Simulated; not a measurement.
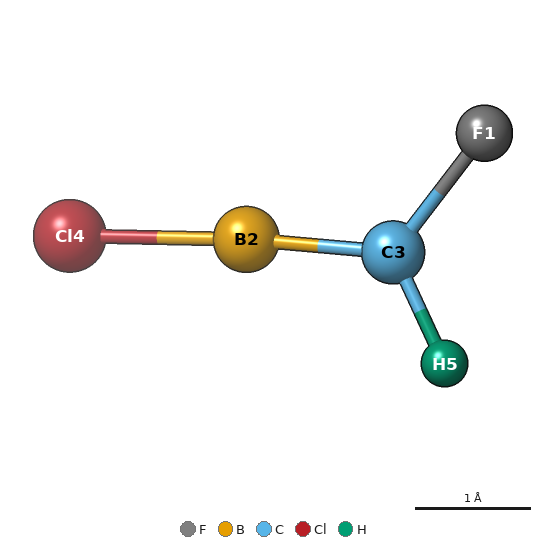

Orthographic view. Distant atoms are faded towards the background colour. Computed geometry: PBE0-D4/def2-TZVP optimisation. No frequency run is at hand to confirm it as a minimum.

List all interatomic distances (Å) as a matrix.

| atom | F1 | B2 | C3 | Cl4 | H5 |
| --- | --- | --- | --- | --- | --- |
| F1 | 0.00 |  |  |  |  |
| B2 | 2.44 | 0.00 |  |  |  |
| C3 | 1.35 | 1.40 | 0.00 |  |  |
| Cl4 | 4.03 | 1.67 | 3.07 | 0.00 |  |
| H5 | 2.04 | 2.17 | 1.09 | 3.72 | 0.00 |

The PBE0-D4/def2-TZVP run behind this (5 atoms in its input) needed 30 s of wall time on 2 threads of Arm Neoverse N1. The host was shared, so the time is rough. The program was a development build.
